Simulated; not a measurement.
# Run report: EuSb, single-point calculation (part 1 of 2)

System: EuSb (F-43m, 4 atoms in the cell).
Method: DFT LDA+U, scalar-relativistic, plane waves, PAW, Ueff = 4 eV on Eu f, spin-polarised.

The structure was built on a prototype by a generator; it need not be a known phase. It belongs to a series of runs on one base structure; here: coarse mesh, to find the state of the open shells. Figures and captions count atoms from 1; the log counts them from 0 in places.

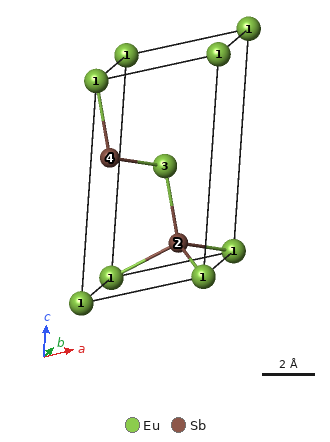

**Figure 1.** The input geometry (ball-and-stick view of the reduced cell, seen slightly off an axis; atoms are numbered from 1 in the order of the input). An atom can appear more than once, as a periodic image.

### Input file
```yaml
crystal:
  lattice:
    - [0.0, 3.5609590332, 3.5609590332]
    - [3.5609590332, 0.0, 3.5609590332]
    - [7.1219180664, 7.1219180664, 0.0]
  atoms:
    - { symbol: Eu, position: [0.0, 0.0, 0.0], spin: 6.0 }
    - { symbol: Sb, position: [0.25, 0.25, 0.125] }
    - { symbol: Eu, position: [0.0, 0.0, 0.5], spin: -6.0 }
    - { symbol: Sb, position: [0.25, 0.25, 0.625] }
basis:
  ecutwfc: 420
  ecutrho_ratio: 4
kpoints:
  mp_grid: { grid: [4, 4, 4] }
hamiltonian:
  xc: lda
  hubbard: { sites: [{ species: Eu, l: f, u_eff: 4.0 }] }
scf:
  occupations: { method: gaussian, width: 0.05 }
output:
  forces: true
  stress: true
  eigenvalues: true
  populations: true
  hubbard: { sites: [{ species: Eu, l: f }] }
  write_density: true
  write_potential: true
  elf: true
  volumetric_format: npy
magnetization:
  spin_polarized: true
```

Hardware: 4 threads of Arm Neoverse V2, 24 GiB of memory available, shared host.

Launch command:
```bash
dft run input.yaml --threads 4 --pin off --max-ram 9216MiB --backend cpu --events-out ev --progress --plain --runs-dir out
```

### The program's output
```
Eu: projections on atomic orbitals take those of the free atom [Kr 4d10] 4f7 5s2 5p6 5d0 6s2, of charge +0.00 (hamiltonian.pseudopotentials.projection_atoms); the dataset's partial waves leave at most 1.0e-3 of an orbital's norm unspanned inside its sphere
Sb: projections on atomic orbitals take those of the free atom [Kr] 4d10 5s2 5p3, of charge +0.00 (hamiltonian.pseudopotentials.projection_atoms); the dataset's partial waves leave at most 3.6e-6 of an orbital's norm unspanned inside its sphere
Engine: dft, aarch64-unknown-linux-gnu
Pseudopotentials: kind: paw
Pseudopotential: Eu, paw, valence charge 17, recommended cutoff 420 eV (normal), Eu.paw
Pseudopotential: Sb, paw, valence charge 15, recommended cutoff 420 eV (normal), Sb.paw
Functional definition: SPW92
  exchange = slater_x
  correlation = pw_c
Crystal: 4 atoms, lattice volume = 180.618 Å³
Basis set: ecut = 420 eV, 3579 PW (Γ)
Bands: 48, of which v1, the nominal top of the filled ones, is band 32 counted from 1 (31 counted from 0)
Symmetry: 6 space group operations
Space group: R3m (ITA 160), of the structure as read, at distance tolerance 5.7e-5 Å
Magnetic group: BNS 160.68 (UNI 1298), of the structure as read, at distance tolerance 5.7e-5 Å
k-points: 13 of 64 (time reversal used)
Non-local potential: Eu, projectors of the file, l = 0: 3, l = 1: 2, l = 2: 2, l = 3: 3
Non-local potential: Sb, projectors of the file, l = 0: 2, l = 1: 2, l = 2: 2, l = 3: 2
PAW form: soft (Blöchl's): semilocal exchange-correlation on the pseudo side does not see the compensation charge
PAW frozen core: Eu, regenerated for the run's functional, and the local potential with it (the file was generated under x = pbe(κ = 0.804, μ = 0.2195149727645171), c = pbe(β = 0.06672455060314922))
PAW frozen core: Sb, regenerated for the run's functional, and the local potential with it (the file was generated under x = pbe(κ = 0.804, μ = 0.2195149727645171), c = pbe(β = 0.06672455060314922))
PAW one-centre angular grid: Eu, 590 points (default); XC on 64 Gauss nodes
PAW one-centre angular grid: Sb, 590 points (default); XC on 64 Gauss nodes
Initial density: superposition of atomic densities (chi_scale 0.1, normalization cell)
Starting magnetic order: antiferromagnet; a translation exchanges its spin sublattices: spin-degenerate at every k-point
Initial wavefunctions: pseudopotential atomic-orbital guess
Functional: x = slater, c = lda
SCF iter   1: F=—  HF=-29801.801669 eV  |F-HF|=—  |Δ(HF+E_count)|=         —  Δρ=2.00e-2 (↑1.96e-2 ↓2.00e-2)  dr2=4.46e0  dr2_m=1.59e-1  M=-0.000 μB ∫|m|=12.465 μB  β_m=0.30  ethr=3.10e-3  ⟨swp⟩=5.3  Hψ=4688  notcnv=0  defer=2
preconditioner: auto → Resta (q_TF=auto, 2.295 Å⁻¹)  ε∞=5.2  [insulator: Δε(μ)=2.158 eV  Ē_g=7.174 eV  σ=0.050 eV  W_gap=0.95  n_scr=36 (ndim 8)  ℏωp=14.6 eV  f_vac=0.015  D(μ)=0.83/eV (n_scr^D=2)  ε∞_Penn≈5.2]
spin=Collinear: Resta preconditioning applied to the charge; magnetization (m = ρ↑ − ρ↓) channel mixes plain (no charge-response kernel on spin).
SCF iter   2: F=—  HF=-29801.715149 eV  |F-HF|=—  |Δ(HF+E_count)|=   8.65e-2  Δρ=1.21e-2 (↑1.21e-2 ↓1.21e-2)  dr2=1.56e0  dr2_m=8.92e-2  M=0.005 μB ∫|m|=12.705 μB  β_m=0.45  ethr=3.10e-3  ⟨swp⟩=3.0  Hψ=2214  notcnv=0
preconditioner: auto → Kerker (q_TF=auto, 2.295 Å⁻¹)  [metal: Δε(μ)=0.017 eV  Ē_g=7.027 eV  σ=0.050 eV  W_gap=0.19  n_scr=36 (ndim 8)  ℏωp=14.6 eV  f_vac=0.021  D(μ)=6.18/eV (n_scr^D=36)]
spin=Collinear: Kerker preconditioning applied to the charge; magnetization (m = ρ↑ − ρ↓) channel mixes plain (no charge-response kernel on spin).
SCF iter   3: F=—  HF=-29801.213276 eV  |F-HF|=—  |Δ(HF+E_count)|=   5.02e-1  Δρ=9.20e-3 (↑6.97e-3 ↓9.20e-3)  dr2=6.29e-1  dr2_m=2.45e-2  M=0.040 μB ∫|m|=12.667 μB  β_m=0.43  ethr=2.44e-3  ⟨swp⟩=2.8  Hψ=1910  notcnv=0
SCF iter   4: F=—  HF=-29800.978110 eV  |F-HF|=—  |Δ(HF+E_count)|=   2.35e-1  Δρ=7.98e-3 (↑7.98e-3 ↓7.34e-3)  dr2=1.93e-1  dr2_m=4.46e-2  M=0.015 μB ∫|m|=12.618 μB  β_m=0.62  ethr=9.83e-4  ⟨swp⟩=3.0  Hψ=2374  notcnv=0
SCF iter   5: F=—  HF=-29801.180135 eV  |F-HF|=—  |Δ(HF+E_count)|=   2.02e-1  Δρ=1.49e-3 (↑1.36e-3 ↓1.49e-3)  dr2=2.06e-2  dr2_m=4.18e-4  M=0.028 μB ∫|m|=12.747 μB  β_m=0.75  ethr=3.02e-4  ⟨swp⟩=3.2  Hψ=2730  notcnv=0  defer=1
SCF iter   6: F=—  HF=-29801.350341 eV  |F-HF|=—  |Δ(HF+E_count)|=   1.70e-1  Δρ=6.43e-3 (↑6.43e-3 ↓4.51e-3)  dr2=1.16e-1  dr2_m=2.54e-2  M=0.078 μB ∫|m|=12.857 μB  β_m=0.70  ethr=3.22e-5  ⟨swp⟩=2.1  Hψ=2459  notcnv=0  recentre
SCF iter   7: F=—  HF=-29801.352272 eV  |F-HF|=—  |Δ(HF+E_count)|=   1.93e-3  Δρ=7.23e-3 (↑6.74e-3 ↓7.23e-3)  dr2=1.79e-1  dr2_m=3.99e-2  M=0.039 μB ∫|m|=12.925 μB  β_m=0.83  ethr=3.22e-5  ⟨swp⟩=2.4  Hψ=1828  notcnv=0
SCF iter   8: F=—  HF=-29801.390113 eV  |F-HF|=—  |Δ(HF+E_count)|=   3.78e-2  Δρ=1.13e-2 (↑1.13e-2 ↓2.95e-3)  dr2=2.71e-1  dr2_m=5.58e-2  M=0.145 μB ∫|m|=12.946 μB  β_m=0.73  ethr=3.22e-5  ⟨swp⟩=1.5  Hψ=1393  notcnv=0
SCF iter   9: F=—  HF=-29801.340918 eV  |F-HF|=—  |Δ(HF+E_count)|=   4.92e-2  Δρ=9.03e-3 (↑6.16e-4 ↓9.03e-3)  dr2=1.75e-1  dr2_m=3.36e-2  M=-0.047 μB ∫|m|=12.881 μB  β_m=0.10  ethr=3.22e-5  ⟨swp⟩=2.0  Hψ=1883  notcnv=0
SCF iter  10: F=—  HF=-29801.376579 eV  |F-HF|=—  |Δ(HF+E_count)|=   3.57e-2  Δρ=1.06e-2 (↑5.01e-3 ↓1.06e-2)  dr2=3.30e-1  dr2_m=5.52e-2  M=-0.122 μB ∫|m|=12.857 μB  β_m=0.39  ethr=3.22e-5  ⟨swp⟩=1.5  Hψ=1412  notcnv=0
SCF iter  11: F=—  HF=-29801.857599 eV  |F-HF|=—  |Δ(HF+E_count)|=   4.81e-1  Δρ=1.83e-2 (↑1.83e-2 ↓7.36e-3)  dr2=7.76e-1  dr2_m=1.60e-1  M=0.239 μB ∫|m|=13.213 μB  β_m=0.55  ethr=3.22e-5  ⟨swp⟩=3.0  Hψ=2689  notcnv=0  recentre
SCF iter  12: F=—  HF=-29801.240390 eV  |F-HF|=—  |Δ(HF+E_count)|=   6.17e-1  Δρ=1.31e-3 (↑5.35e-4 ↓1.31e-3)  dr2=6.15e-3  dr2_m=6.91e-4  M=0.045 μB ∫|m|=12.740 μB  β_m=0.17  ethr=3.22e-5  ⟨swp⟩=2.9  Hψ=2859  notcnv=0
SCF iter  13: F=—  HF=-29801.482848 eV  |F-HF|=—  |Δ(HF+E_count)|=   2.42e-1  Δρ=1.28e-2 (↑2.71e-3 ↓1.28e-2)  dr2=3.82e-1  dr2_m=7.05e-2  M=-0.124 μB ∫|m|=12.955 μB  β_m=0.13  ethr=9.60e-6  ⟨swp⟩=2.1  Hψ=2414  notcnv=0  defer=1  recentre
SCF iter  14: F=—  HF=-29801.439210 eV  |F-HF|=—  |Δ(HF+E_count)|=   4.36e-2  Δρ=6.52e-3 (↑6.52e-3 ↓2.37e-3)  dr2=1.10e-1  dr2_m=2.02e-2  M=0.139 μB ∫|m|=12.869 μB  β_m=0.09  ethr=9.60e-6  ⟨swp⟩=2.0  Hψ=1977  notcnv=0
SCF iter  15: F=—  HF=-29801.398329 eV  |F-HF|=—  |Δ(HF+E_count)|=   4.09e-2  Δρ=1.89e-3 (↑1.29e-3 ↓1.89e-3)  dr2=1.21e-2  dr2_m=1.94e-3  M=0.035 μB ∫|m|=12.790 μB  β_m=0.18  ethr=9.60e-6  ⟨swp⟩=2.0  Hψ=2071  notcnv=0
SCF iter  16: F=—  HF=-29801.521655 eV  |F-HF|=—  |Δ(HF+E_count)|=   1.23e-1  Δρ=9.38e-3 (↑1.01e-3 ↓9.38e-3)  dr2=1.85e-1  dr2_m=3.71e-2  M=-0.058 μB ∫|m|=12.978 μB  β_m=0.12  ethr=9.60e-6  ⟨swp⟩=1.6  Hψ=1507  notcnv=0  recentre
SCF iter  17: F=—  HF=-29801.571201 eV  |F-HF|=—  |Δ(HF+E_count)|=   4.95e-2  Δρ=1.26e-2 (↑1.17e-3 ↓1.26e-2)  dr2=3.35e-1  dr2_m=6.64e-2  M=-0.095 μB ∫|m|=13.026 μB  β_m=0.04  ethr=9.60e-6  ⟨swp⟩=1.0  Hψ=1248  notcnv=0
SCF iter  18: F=—  HF=-29801.582357 eV  |F-HF|=—  |Δ(HF+E_count)|=   1.12e-2  Δρ=1.58e-2 (↑7.32e-3 ↓1.58e-2)  dr2=7.14e-1  dr2_m=1.25e-1  M=-0.209 μB ∫|m|=12.966 μB  β_m=0.05  ethr=9.60e-6  ⟨swp⟩=2.0  Hψ=1854  notcnv=0
SCF iter  19: F=—  HF=-29801.550433 eV  |F-HF|=—  |Δ(HF+E_count)|=   3.19e-2  Δρ=1.14e-2 (↑1.42e-3 ↓1.14e-2)  dr2=2.75e-1  dr2_m=5.53e-2  M=-0.076 μB ∫|m|=13.012 μB  β_m=0.02  ethr=9.60e-6  ⟨swp⟩=2.0  Hψ=1847  notcnv=0
SCF iter  20: F=—  HF=-29801.677053 eV  |F-HF|=—  |Δ(HF+E_count)|=   1.27e-1  Δρ=1.28e-2 (↑4.10e-3 ↓1.28e-2)  dr2=4.13e-1  dr2_m=7.50e-2  M=-0.185 μB ∫|m|=12.944 μB  β_m=0.02  ethr=9.60e-6  ⟨swp⟩=2.0  Hψ=1405  notcnv=0
SCF iter  21: F=—  HF=-29801.375783 eV  |F-HF|=—  |Δ(HF+E_count)|=   3.01e-1  Δρ=2.26e-3 (↑2.26e-3 ↓6.99e-4)  dr2=1.40e-2  dr2_m=2.14e-3  M=0.007 μB ∫|m|=12.801 μB  β_m=0.06  ethr=9.60e-6  ⟨swp⟩=2.0  Hψ=1598  notcnv=0
SCF iter  22: F=—  HF=-29801.485778 eV  |F-HF|=—  |Δ(HF+E_count)|=   1.10e-1  Δρ=6.89e-3 (↑4.76e-3 ↓6.89e-3)  dr2=1.28e-1  dr2_m=2.93e-2  M=0.022 μB ∫|m|=12.985 μB  β_m=0.04  ethr=9.60e-6  ⟨swp⟩=2.4  Hψ=1832  notcnv=0  recentre
SCF iter  23: F=—  HF=-29801.448831 eV  |F-HF|=—  |Δ(HF+E_count)|=   3.69e-2  Δρ=3.53e-3 (↑3.53e-3 ↓7.94e-4)  dr2=2.52e-2  dr2_m=5.53e-3  M=0.072 μB ∫|m|=12.886 μB  β_m=0.03  ethr=9.60e-6  ⟨swp⟩=1.9  Hψ=1556  notcnv=0
SCF iter  24: F=—  HF=-29801.473299 eV  |F-HF|=—  |Δ(HF+E_count)|=   2.45e-2  Δρ=4.26e-3 (↑1.92e-3 ↓4.26e-3)  dr2=4.02e-2  dr2_m=9.12e-3  M=0.015 μB ∫|m|=12.916 μB  β_m=0.02  ethr=9.60e-6  ⟨swp⟩=1.0  Hψ=1248  notcnv=0
SCF iter  25: F=—  HF=-29802.304805 eV  |F-HF|=—  |Δ(HF+E_count)|=   8.32e-1  Δρ=2.09e-2 (↑1.93e-2 ↓2.09e-2)  dr2=1.52e0  dr2_m=3.36e-1  M=0.051 μB ∫|m|=13.467 μB  β_m=0.01  ethr=9.60e-6  ⟨swp⟩=1.5  Hψ=1272  notcnv=0  recentre
SCF iter  26: F=—  HF=-29800.629170 eV  |F-HF|=—  |Δ(HF+E_count)|=         —  Δρ=5.93e-2 (↑5.27e-2 ↓5.93e-2)  dr2=1.18e1  dr2_m=2.63e0  M=-0.064 μB ∫|m|=14.800 μB  β_m=0.03  ethr=9.60e-6  ⟨swp⟩=1.0  Hψ=1264  notcnv=0
Mixer restart at iter 26: flushing history
SCF iter  27: F=—  HF=-29801.328656 eV  |F-HF|=—  |Δ(HF+E_count)|=   6.99e-1  Δρ=5.59e-2 (↑9.70e-3 ↓5.59e-2)  dr2=6.85e0  dr2_m=1.35e0  M=-0.955 μB ∫|m|=14.056 μB  β_m=0.06  ethr=9.60e-6  ⟨swp⟩=2.5  Hψ=2534  notcnv=0
SCF iter  28: F=—  HF=-29800.828545 eV  |F-HF|=—  |Δ(HF+E_count)|=   5.00e-1  Δρ=3.96e-2 (↑3.02e-2 ↓3.96e-2)  dr2=4.80e0  dr2_m=1.04e0  M=-0.291 μB ∫|m|=14.215 μB  β_m=0.07  ethr=9.60e-6  ⟨swp⟩=3.2  Hψ=3025  notcnv=0
SCF iter  29: F=—  HF=-29801.404133 eV  |F-HF|=—  |Δ(HF+E_count)|=   5.76e-1  Δρ=4.49e-2 (↑4.49e-2 ↓1.04e-2)  dr2=4.57e0  dr2_m=8.82e-1  M=0.628 μB ∫|m|=14.150 μB  β_m=0.17  ethr=9.60e-6  ⟨swp⟩=4.7  Hψ=3780  notcnv=0
SCF iter  30: F=—  HF=-29801.483515 eV  |F-HF|=—  |Δ(HF+E_count)|=   7.94e-2  Δρ=2.85e-2 (↑2.72e-2 ↓2.85e-2)  dr2=3.14e0  dr2_m=6.39e-1  M=-0.109 μB ∫|m|=14.237 μB  β_m=0.04  ethr=9.60e-6  ⟨swp⟩=3.0  Hψ=2896  notcnv=0
SCF iter  31: F=—  HF=-29801.837228 eV  |F-HF|=—  |Δ(HF+E_count)|=   3.54e-1  Δρ=2.95e-2 (↑1.99e-2 ↓2.95e-2)  dr2=2.75e0  dr2_m=5.12e-1  M=-0.320 μB ∫|m|=14.331 μB  β_m=0.12  ethr=9.60e-6  ⟨swp⟩=4.3  Hψ=3768  notcnv=0
SCF iter  32: F=—  HF=-29802.275397 eV  |F-HF|=—  |Δ(HF+E_count)|=   4.38e-1  Δρ=2.12e-2 (↑2.12e-2 ↓2.04e-2)  dr2=2.00e0  dr2_m=3.38e-1  M=0.001 μB ∫|m|=14.279 μB  β_m=0.14  ethr=9.60e-6  ⟨swp⟩=3.4  Hψ=3313  notcnv=0  defer=1
SCF iter  33: F=—  HF=-29802.108885 eV  |F-HF|=—  |Δ(HF+E_count)|=   1.67e-1  Δρ=2.38e-2 (↑2.38e-2 ↓2.08e-2)  dr2=2.13e0  dr2_m=3.98e-1  M=0.025 μB ∫|m|=14.232 μB  β_m=0.15  ethr=9.60e-6  ⟨swp⟩=3.5  Hψ=2821  notcnv=0  defer=1
SCF iter  34: F=—  HF=-29802.359683 eV  |F-HF|=—  |Δ(HF+E_count)|=   2.51e-1  Δρ=2.28e-2 (↑2.28e-2 ↓1.63e-2)  dr2=1.66e0  dr2_m=3.12e-1  M=0.079 μB ∫|m|=14.340 μB  β_m=0.08  ethr=9.60e-6  ⟨swp⟩=3.6  Hψ=3572  notcnv=0
SCF iter  35: F=—  HF=-29802.497469 eV  |F-HF|=—  |Δ(HF+E_count)|=   1.38e-1  Δρ=2.08e-2 (↑2.08e-2 ↓1.37e-2)  dr2=1.35e0  dr2_m=2.44e-1  M=0.098 μB ∫|m|=14.405 μB  β_m=0.10  ethr=9.60e-6  ⟨swp⟩=4.0  Hψ=3503  notcnv=0
SCF iter  36: F=—  HF=-29802.689401 eV  |F-HF|=—  |Δ(HF+E_count)|=   1.92e-1  Δρ=1.70e-2 (↑1.70e-2 ↓1.20e-2)  dr2=1.01e0  dr2_m=1.65e-1  M=0.162 μB ∫|m|=14.475 μB  β_m=0.18  ethr=9.60e-6  ⟨swp⟩=5.1  Hψ=4179  notcnv=0  defer=2
SCF iter  37: F=—  HF=-29802.983234 eV  |F-HF|=—  |Δ(HF+E_count)|=   2.94e-1  Δρ=1.15e-2 (↑1.15e-2 ↓5.75e-3)  dr2=4.31e-1  dr2_m=5.92e-2  M=0.611 μB ∫|m|=14.792 μB  β_m=0.43  ethr=9.60e-6  ⟨swp⟩=7.9  Hψ=5858  notcnv=0  defer=1
SCF iter  38: F=—  HF=-29802.931887 eV  |F-HF|=—  |Δ(HF+E_count)|=   5.13e-2  Δρ=4.73e-3 (↑4.61e-3 ↓4.73e-3)  dr2=5.88e-2  dr2_m=2.15e-2  M=0.954 μB ∫|m|=15.062 μB  β_m=0.71  ethr=9.60e-6  ⟨swp⟩=10.5  Hψ=7177  notcnv=0  defer=21
SCF iter  39: F=—  HF=-29803.053082 eV  |F-HF|=—  |Δ(HF+E_count)|=   1.21e-1  Δρ=2.90e-3 (↑1.73e-3 ↓2.90e-3)  dr2=2.69e-2  dr2_m=5.37e-3  M=0.750 μB ∫|m|=14.865 μB  β_m=0.84  ethr=9.60e-6  ⟨swp⟩=8.3  Hψ=4847  notcnv=0  defer=9
SCF iter  40: F=—  HF=-29803.076177 eV  |F-HF|=—  |Δ(HF+E_count)|=   2.31e-2  Δρ=1.78e-3 (↑1.78e-3 ↓7.49e-4)  dr2=1.89e-2  dr2_m=1.53e-3  M=0.703 μB ∫|m|=14.809 μB  β_m=0.72  ethr=9.60e-6  ⟨swp⟩=8.3  Hψ=4436  notcnv=0  defer=14
SCF iter  41: F=—  HF=-29803.079563 eV  |F-HF|=—  |Δ(HF+E_count)|=   3.39e-3  Δρ=9.25e-4 (↑5.82e-4 ↓9.25e-4)  dr2=2.84e-3  dr2_m=7.82e-4  M=0.681 μB ∫|m|=14.814 μB  β_m=0.86  ethr=9.60e-6  ⟨swp⟩=4.3  Hψ=2732  notcnv=0  defer=1
SCF iter  42: F=—  HF=-29803.086050 eV  |F-HF|=—  |Δ(HF+E_count)|=   6.49e-3  Δρ=9.03e-4 (↑9.03e-4 ↓6.61e-4)  dr2=1.84e-3  dr2_m=7.36e-4  M=0.581 μB ∫|m|=14.809 μB  β_m=0.93  ethr=4.43e-6  ⟨swp⟩=3.9  Hψ=2861  notcnv=0  defer=1
SCF iter  43: F=—  HF=-29803.092133 eV  |F-HF|=—  |Δ(HF+E_count)|=   6.08e-3  Δρ=8.80e-4 (↑8.80e-4 ↓6.58e-4)  dr2=5.92e-3  dr2_m=6.97e-4  M=0.328 μB ∫|m|=14.844 μB  β_m=0.59  ethr=2.88e-6  ⟨swp⟩=5.3  Hψ=3618  notcnv=0  defer=8
SCF iter  44: F=—  HF=-29803.096528 eV  |F-HF|=—  |Δ(HF+E_count)|=   4.39e-3  Δρ=8.56e-4 (↑8.56e-4 ↓8.21e-4)  dr2=1.16e-2  dr2_m=5.78e-4  M=0.054 μB ∫|m|=14.938 μB  β_m=0.89  ethr=2.88e-6  ⟨swp⟩=4.9  Hψ=3453  notcnv=0  defer=6
SCF iter  45: F=—  HF=-29803.096692 eV  |F-HF|=—  |Δ(HF+E_count)|=   1.65e-4  Δρ=3.64e-4 (↑3.64e-4 ↓2.33e-4)  dr2=5.30e-4  dr2_m=6.60e-5  M=0.009 μB ∫|m|=15.001 μB  β_m=0.80  ethr=2.88e-6  ⟨swp⟩=4.8  Hψ=3550  notcnv=0  defer=1
```
